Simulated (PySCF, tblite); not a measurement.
**C₃H₁₀GeO: geometry, infrared bands and NMR shifts**

What infrared bands and NMR shifts should C₃H₁₀GeO (`C[C@@H]([GeH3])CO`) show?

The runs use tblite 0.8.0 and PySCF 2.14.0, with density-fitted response routines of our own; the level of theory stands in each step. All values are computed, except where a source is named. Atoms count from 0, in the outputs and in this text.

## Step 1: Starting geometry

15 atoms, charge 0, multiplicity 1; geometry from: force field or distance geometry start.

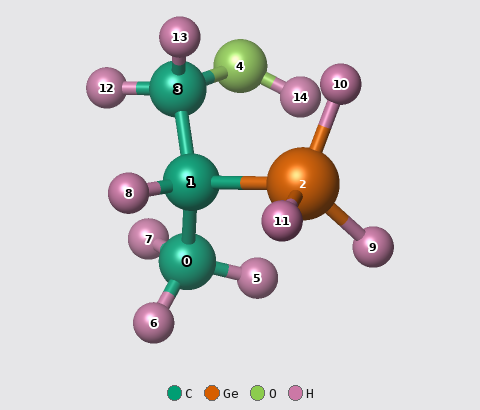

As it starts; carbon teal, germanium orange, oxygen green, hydrogen pink, atoms numbered; sticks join atoms by distance.

## Step 2: Optimising the geometry with GFN2-xTB

What the job is given:

```
{"job": {"kind": "relax", "xc": "GFN2-xTB", "basis": "xTB"}, "charge": 0, "multiplicity": 1}
C     -1.133300    -1.011100    -0.454500
C     -0.161600    -0.285700     0.447000
Ge     1.676300    -0.435000    -0.176400
C     -0.518600     1.158900     0.704000
O     -0.584500     1.941000    -0.398900
H     -0.780600    -0.955200    -1.496600
H     -1.266600    -2.073200    -0.135600
H     -2.098600    -0.484300    -0.416600
H     -0.278700    -0.810300     1.453200
H      1.643400    -0.876200    -1.651400
H      2.350100     0.955400    -0.042900
H      2.455800    -1.485700     0.674900
H     -1.510300     1.168700     1.234300
H      0.265800     1.557900     1.416400
H     -0.063200     1.642800    -1.178800
```

Started as:

```sh
$ OMP_NUM_THREADS=1 python probes_run.py task.json out
```

The driver reads the jobs from task.json and runs them one after another.

Output:

```text
step      E/eV     max force
  0    -475.45245    2.265
  1    -475.63186    0.682
  2    -475.67749    0.489
  3    -475.71327    0.437
  4    -475.73473    0.414
  5    -475.74692    0.294
  6    -475.75824    0.297
  7    -475.76873    0.341
  8    -475.77811    0.316
  9    -475.78396    0.260
 10    -475.78807    0.185
 11    -475.79178    0.185
 12    -475.79556    0.171
 13    -475.79868    0.175
 14    -475.80107    0.148
 15    -475.80346    0.142
 16    -475.80662    0.151
 17    -475.81071    0.202
 18    -475.81491    0.195
 19    -475.81843    0.149
 20    -475.82141    0.138
 21    -475.82457    0.163
 22    -475.82802    0.180
 23    -475.83088    0.300
 24    -475.83484    0.178
 25    -475.83852    0.160
 26    -475.84061    0.137
 27    -475.84359    0.148
 28    -475.84698    0.150
 29    -475.85129    0.159
 30    -475.85461    0.423
 31    -475.85505    0.406
 32    -475.86172    0.142
 33    -475.86576    0.155
 34    -475.87344    0.174
 35    -475.87822    0.185
 36    -475.88368    0.199
 37    -475.88769    0.166
 38    -475.88964    0.131
 39    -475.89165    0.119
 40    -475.89504    0.155
 41    -475.89934    0.166
 42    -475.90220    0.124
 43    -475.90380    0.106
 44    -475.90478    0.089
 45    -475.90592    0.111
 46    -475.90778    0.147
 47    -475.90954    0.117
 48    -475.91109    0.107
 49    -475.91239    0.103
 50    -475.91374    0.092
 51    -475.91506    0.084
 52    -475.91608    0.072
 53    -475.91686    0.079
 54    -475.91755    0.087
 55    -475.91828    0.083
 56    -475.91891    0.072
 57    -475.91963    0.076
 58    -475.92040    0.073
 59    -475.92118    0.069
 60    -475.92182    0.075
 61    -475.92232    0.075
 62    -475.92274    0.060
 63    -475.92313    0.050
 64    -475.92351    0.043
 65    -475.92383    0.039
 66    -475.92408    0.037
 67    -475.92434    0.043
 68    -475.92469    0.044
 69    -475.92529    0.070
 70    -475.92631    0.097
 71    -475.92778    0.114
 72    -475.92941    0.097
 73    -475.93093    0.085
 74    -475.93199    0.084
 75    -475.93296    0.082
 76    -475.93405    0.079
 77    -475.93523    0.075
 78    -475.93618    0.073
 79    -475.93705    0.079
 80    -475.93781    0.078
 81    -475.93849    0.061
 82    -475.93894    0.048
 83    -475.93931    0.070
 84    -475.93967    0.057
 85    -475.94022    0.050
 86    -475.94070    0.045
 87    -475.94108    0.049
 88    -475.94137    0.047
 89    -475.94164    0.057
 90    -475.94197    0.045
 91    -475.94244    0.059
 92    -475.94308    0.077
 93    -475.94363    0.054
 94    -475.94389    0.065
 95    -475.94404    0.033
 96    -475.94411    0.029
 97    -475.94421    0.025
 98    -475.94433    0.031
 99    -475.94447    0.028
100    -475.94456    0.020
101    -475.94459    0.014
102    -475.94461    0.012
103    -475.94464    0.014
104    -475.94468    0.015
105    -475.94473    0.015
106    -475.94476    0.014
107    -475.94479    0.013
108    -475.94482    0.015
109    -475.94486    0.016
110    -475.94491    0.021
111    -475.94496    0.020
112    -475.94502    0.022
113    -475.94509    0.021
114    -475.94518    0.025
115    -475.94527    0.026
116    -475.94534    0.023
117    -475.94539    0.021
118    -475.94542    0.017
119    -475.94544    0.017
120    -475.94547    0.014
121    -475.94549    0.024
122    -475.94554    0.032
123    -475.94559    0.028
124    -475.94565    0.020
125    -475.94571    0.023
126    -475.94580    0.030
127    -475.94598    0.060
128    -475.94637    0.101
129    -475.94706    0.138
130    -475.94817    0.138
131    -475.90558    1.706
132    -475.94933    0.095
133    -475.94983    0.051
134    -475.95085    0.092
135    -475.95150    0.119
136    -475.95202    0.133
137    -475.95251    0.082
138    -475.95285    0.141
139    -475.95359    0.136
140    -475.95484    0.206
141    -475.95655    0.143
142    -475.95441    0.629
143    -475.95936    0.096
144    -475.96072    0.131
145    -475.92417    1.717
146    -475.96224    0.122
147    -475.96333    0.142
148    -475.93165    1.794
149    -475.96518    0.121
150    -475.96681    0.127
151    -475.92450    2.044
152    -475.96890    0.139
153    -475.97057    0.180
154    -475.91433    2.245
155    -475.97271    0.220
156    -475.97426    0.275
157    -475.96838    1.271
158    -475.97786    0.383
159    -475.97950    0.451
160    -475.98182    0.987
161    -475.98627    0.612
162    -475.99101    0.450
163    -476.00199    0.420
164    -476.00892    0.263
165    -476.01626    0.313
166    -476.02455    0.917
167    -476.03235    0.201
168    -476.03548    0.235
169    -476.03984    0.453
170    -476.04242    0.298
171    -476.04586    0.211
172    -476.04741    0.189
173    -476.04929    0.190
174    -476.05062    0.169
175    -476.05158    0.156
176    -476.05222    0.110
177    -476.05285    0.139
178    -476.05360    0.079
179    -476.05451    0.095
180    -476.05550    0.080
181    -476.05654    0.068
182    -476.05774    0.079
183    -476.05877    0.088
184    -476.05946    0.073
185    -476.05978    0.089
186    -476.06003    0.037
187    -476.06017    0.022
188    -476.06023    0.014
189    -476.06026    0.009
```

Step by step: (not every step is listed)

| step | energy from step 0 (eV) | largest force (eV/Å) |
| --- | --- | --- |
| 0 | 0.0000 | 2.2650 |
| 1 | -0.1794 | 0.6824 |
| 2 | -0.2250 | 0.4893 |
| 3 | -0.2608 | 0.4375 |
| 4 | -0.2823 | 0.4136 |
| 5 | -0.2945 | 0.2940 |
| 6 | -0.3058 | 0.2968 |
| 7 | -0.3163 | 0.3407 |
| 8 | -0.3257 | 0.3164 |
| 25 | -0.3861 | 0.1603 |
| 42 | -0.4497 | 0.1243 |
| 59 | -0.4687 | 0.0693 |
| 76 | -0.4816 | 0.0793 |
| 93 | -0.4912 | 0.0536 |
| 110 | -0.4925 | 0.0213 |
| 127 | -0.4935 | 0.0595 |
| 144 | -0.5083 | 0.1308 |
| 161 | -0.5338 | 0.6124 |
| 178 | -0.6012 | 0.0785 |
| 184 | -0.6070 | 0.0733 |
| 185 | -0.6073 | 0.0890 |
| 186 | -0.6076 | 0.0374 |
| 187 | -0.6077 | 0.0224 |
| 188 | -0.6078 | 0.0137 |
| 189 | -0.6078 | 0.0090 |

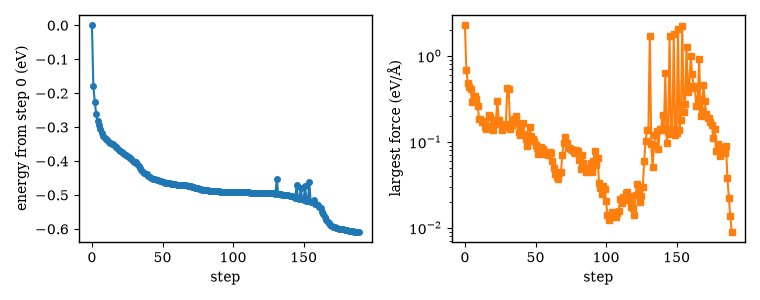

Energy and largest force along the relaxation.

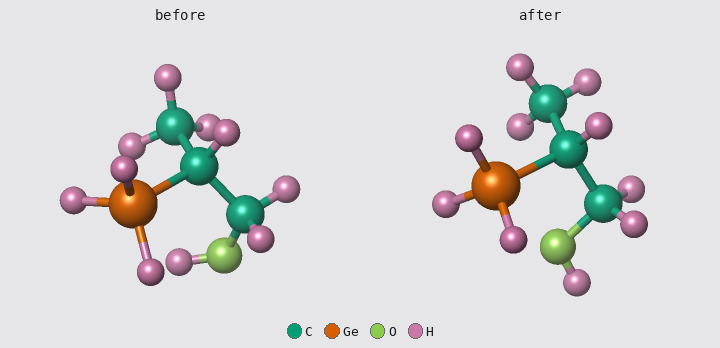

Before and after, at one scale.

Close pairs (by a distance rule), those that changed most:

| bond | before (Å) | after (Å) | change (Å) |
| --- | --- | --- | --- |
| C3–O4 | 1.354 | 1.413 | +0.060 |
| Ge2–H10 | 1.551 | 1.495 | -0.056 |
| Ge2–H11 | 1.561 | 1.505 | -0.056 |
| Ge2–H9 | 1.540 | 1.488 | -0.052 |
| C1–H8 | 1.141 | 1.093 | -0.048 |
| C1–Ge2 | 1.946 | 1.991 | +0.045 |
| C3–H13 | 1.132 | 1.099 | -0.034 |
| C0–H6 | 1.117 | 1.089 | -0.028 |

The next job starts from the end point, and lists it.

## Step 3: Infrared spectrum with GFN2-xTB

What the job is given:

```
{"job": {"kind": "ir", "xc": "GFN2-xTB", "basis": "xTB"}, "charge": 0, "multiplicity": 1}
C     -1.206789    -1.130681    -0.223650
C     -0.186374    -0.311076     0.553035
Ge     1.629754    -0.523019    -0.235922
C     -0.491915     1.176621     0.489958
O      0.105069     1.648400    -0.700927
H     -1.257629    -0.782164    -1.252971
H     -0.919938    -2.181500    -0.232750
H     -2.198259    -1.048141     0.221757
H     -0.192610    -0.633113     1.597484
H      1.627953    -0.439702    -1.721117
H      2.600505     0.468573     0.320604
H      2.158418    -1.886742     0.120139
H     -1.574384     1.368088     0.481658
H     -0.054661     1.688828     1.357973
H     -0.043555     2.593616    -0.797183
```

Output:

```text
mode    cm-1     km/mol
  1      96.2      4.45
  2     178.4      7.20
  3     192.2      0.55
  4     230.2      0.37
  5     240.8      6.62
  6     300.3     46.70
  7     356.6     95.19
  8     458.5     32.88
  9     503.5     48.70
 10     529.1     66.62
 11     657.5     31.13
 12     771.7    398.70
 13     851.9    124.43
 14     877.3    128.36
 15     903.6      0.77
 16     954.1      2.38
 17    1006.5      8.76
 18    1026.4     46.51
 19    1130.2     29.96
 20    1142.1      0.76
 21    1151.0     67.46
 22    1225.3     31.44
 23    1244.3      6.89
 24    1307.6      4.49
 25    1359.5     14.16
 26    1410.0      2.15
 27    1489.8      3.73
 28    1496.2      2.17
 29    1504.2      2.24
 30    1957.1    235.98
 31    2046.0    469.94
 32    2110.5    418.35
 33    2865.4     82.80
 34    2894.4     68.02
 35    2934.9     67.01
 36    2996.4     69.68
 37    3008.0     35.15
 38    3027.5     23.76
 39    3562.2      3.97
```

The strongest bands and the atoms that carry them (share of the mass-weighted mode):

| cm⁻¹ | km/mol | atoms |
| --- | --- | --- |
| 357 | 95.2 | H14 62 % |
| 772 | 398.7 | H10 36 %, H9 34 %, H11 27 % |
| 852 | 124.4 | H10 49 %, H9 28 %, H11 21 % |
| 877 | 128.4 | H11 49 %, H9 34 %, H10 15 % |
| 1957 | 236.0 | H11 73 %, H10 19 % |
| 2046 | 469.9 | H10 67 %, H11 25 % |
| 2110 | 418.4 | H9 85 %, H10 12 % |
| 2865 | 82.8 | H12 51 %, H13 40 % |

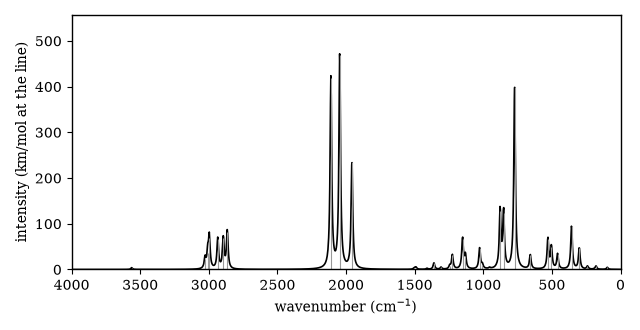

The infrared spectrum from these modes, unscaled. Lines are broadened to a width of 14 cm⁻¹ (Lorentzian).

## Step 4: NMR shieldings: PBE0/pcSseg-1

Settings changed since step 3:

```diff
@@ -1,2 +1,2 @@
-{"job": {"kind": "ir", "xc": "GFN2-xTB", "basis": "xTB"}, "charge": 0, "multiplicity": 1}
+{"job": {"kind": "nmr", "xc": "PBE0", "basis": "pcSseg-1"}, "charge": 0, "multiplicity": 1}
 C     -1.206789    -1.130681    -0.223650
```

Method: GIAO PBE0/pcSseg-1 NMR shielding, non-relativistic, gas phase.

Output:

```text
coarse grid: 52856 points
cycle   1  E = -2271.6979233376  dE = -2.841e-01  |g| = 1.030e+00  |ddm| = 3.353e+00
cycle   2  E = -2271.6166175825  dE =  8.131e-02  |g| = 1.183e+00  |ddm| = 1.345e+00
cycle   3  E = -2271.8040375764  dE = -1.874e-01  |g| = 1.498e-01  |ddm| = 9.108e-01
cycle   4  E = -2271.8076305169  dE = -3.593e-03  |g| = 5.424e-02  |ddm| = 1.221e-01
cycle   5  E = -2271.8079634311  dE = -3.329e-04  |g| = 7.069e-03  |ddm| = 3.684e-02
cycle   6  E = -2271.8079724080  dE = -8.977e-06  |g| = 2.310e-03  |ddm| = 8.049e-03
final grid: 111592 points
cycle   7  E = -2271.8079728352  dE =  1.047e-06  |g| = 3.122e-03  |ddm| = 5.088e-03
cycle   8  E = -2271.8079705416  dE =  2.294e-06  |g| = 4.380e-03  |ddm| = 6.341e-03
cycle   9  E = -2271.8079752538  dE = -4.712e-06  |g| = 1.765e-04  |ddm| = 3.707e-03
cycle  10  E = -2271.8079752578  dE = -4.011e-09  |g| = 3.363e-05  |ddm| = 1.241e-04
cycle  11  E = -2271.8079752580  dE = -2.074e-10  |g| = 3.183e-06  |ddm| = 2.941e-05
converged SCF energy = -2271.8079752580

GIAO shielding tensors (ppm)
atom      isotropic    diamagn.    paramagn.     s11        s22        s33       span
  0 C      167.243     246.476     -79.233    148.336    166.018    187.375     39.039
  1 C      157.658     248.340     -90.682    135.983    163.902    173.088     37.105
  2 Ge    1562.159    2754.698   -1192.539   1472.654   1531.742   1682.081    209.427
  3 C      116.441     243.342    -126.901     98.325    109.930    141.068     42.743
  4 O      296.745     389.887     -93.142    232.713    271.711    385.812    153.099
  5 H       30.093      30.068       0.025     25.795     29.105     35.380      9.585
  6 H       30.389      29.687       0.702     24.845     29.216     37.105     12.261
  7 H       30.448      29.474       0.974     25.755     27.317     38.272     12.517
  8 H       30.079      31.741      -1.662     26.241     27.633     36.363     10.122
  9 H       28.130      29.274      -1.144     21.534     23.889     38.966     17.432
 10 H       28.084      29.263      -1.179     21.203     23.225     39.825     18.621
 11 H       28.407      29.380      -0.973     21.916     23.072     40.233     18.317
 12 H       27.906      30.009      -2.102     23.763     27.018     32.938      9.176
 13 H       27.643      30.167      -2.524     23.085     26.588     33.256     10.172
 14 H       31.085      31.317      -0.232     20.707     26.463     46.087     25.380
```

It took 9.7 s on 1 thread of AMD EPYC 9R45, shared host; peak memory 0.69 GiB.

The references, computed at this level on geometries of the same kind, shield at (ppm): ¹H TMS 31.72, ¹³C TMS 186.9, ¹⁷O H2O 336.1, ⁷³Ge GeMe4 1331. Their shielding less the atom's gives the shift. The references are single molecules in the gas phase, so shifts against H2O, NH3, PH3, H3PO4 or CFCl3 are not on the usual liquid scales and can be off by tens of ppm. Atoms listed in one row are averaged.

| atoms | environment | σ (ppm) | δ (ppm) |
| --- | --- | --- | --- |
| C3 | sp3 CH2 bonded to O | 116.4 | 70.5 |
| C1 | sp3 CH bonded to Ge | 157.7 | 29.3 |
| C0 | methyl carbon | 167.2 | 19.7 |
| H13 | hydrogen on an sp3 CH2 bonded to O | 27.64 | 4.07 |
| H12 | hydrogen on an sp3 CH2 bonded to O | 27.91 | 3.81 |
| H9, H10, H11 | hydrogen on a germanium bonded to C | 28.21 | 3.51 |
| H8 | hydrogen on an sp3 CH bonded to Ge | 30.08 | 1.64 |
| H5, H6, H7 | hydrogen on a methyl carbon | 30.31 | 1.41 |
| H14 | hydrogen on an alcohol oxygen | 31.09 | 0.63 |
| Ge2 | germanium bonded to C, 3 H | 1562 | -231 |
| O4 | alcohol oxygen | 296.7 | 39.3 |

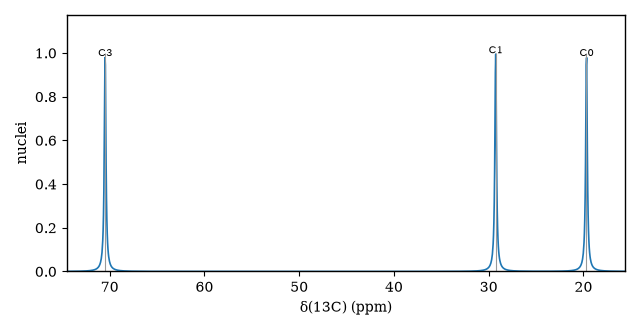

¹³C lines at the computed shifts, without couplings. Lines are broadened to a width of 0.20 ppm (Lorentzian).

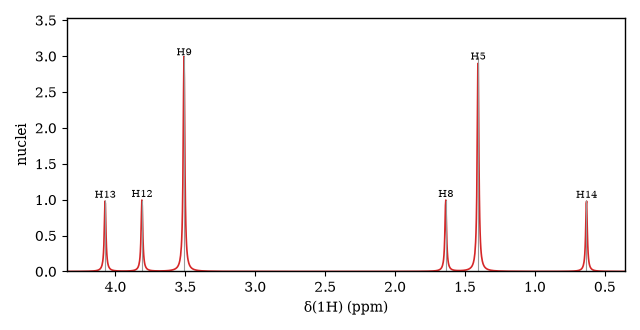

¹H lines at the computed shifts, without couplings. Lines are broadened to a width of 0.01 ppm (Lorentzian).

Charges from the same density, by scheme (e):

| atoms | Mulliken | IAO | Hirshfeld | ESP fit |
| --- | --- | --- | --- | --- |
| C0 | -0.21 | -0.41 | -0.12 | -0.43 |
| C1 | -0.60 | -0.33 | -0.10 | 0.18 |
| Ge2 | 0.30 | 0.48 | 0.28 | 0.14 |
| C3 | 0.11 | -0.05 | 0.00 | 0.03 |
| O4 | -0.45 | -0.54 | -0.20 | -0.58 |

IAO charges:

C0 -0.41; C1 -0.33; Ge2 0.48; C3 -0.05; O4 -0.54; H5 0.14; H6 0.14; H7 0.13; H8 0.14; H9 -0.08; H10 -0.09; H11 -0.11; H12 0.12; H13 0.12; H14 0.35

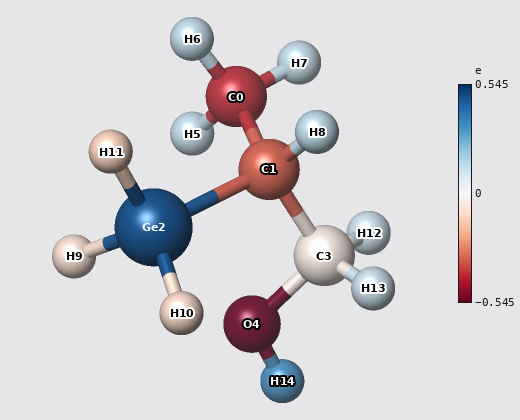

IAO charges, as colours on the atoms.

Mayer bond orders: C0–C1 1.01, C1–Ge2 0.87, C1–C3 0.98, C3–O4 0.95.

## Step 5: Outcome

| quantity | value |
| --- | --- |
| strongest single infrared mode (GFN2-xTB) | 2046 cm⁻¹, 470 km/mol |
| zero-point energy (GFN2-xTB) | 74.3 kcal/mol |
| ¹³C shifts against TMS (PBE0/pcSseg-1) | 70.5, 29.3, 19.7 ppm |
| ¹H shifts against TMS (PBE0/pcSseg-1, means over atoms taken as alike) | 4.07, 3.81, 3.51, 1.64, 1.41, 0.63 ppm |
| ⁷³Ge shifts against GeMe4 (PBE0/pcSseg-1) | -231 ppm |
| ¹⁷O shifts against H2O (PBE0/pcSseg-1) | 39.3 ppm |

**Reading.** Relaxing lowered the energy by 0.608 eV in 189 steps; the close pair that moved most is C3–O4, from 1.354 to 1.413 Å. No mode is imaginary among the 39: a minimum at this level. The strongest single mode, at 2046 cm⁻¹, moves mainly H10. GFN2-xTB is a fitted tight-binding method: band positions and strengths are rough. Its intensities can rank the bands wrongly. C3 (sp3 CH2 bonded to O) lies farthest downfield among carbon, at 70.5 ppm; deshielded by the electronegative neighbour. At PBE0/pcSseg-1: The largest span, 209 ppm, is at Ge2, where the paramagnetic term is -1193 ppm. Spin-orbit coupling is left out, which matters for shieldings and couplings at and beside the heavy atoms.
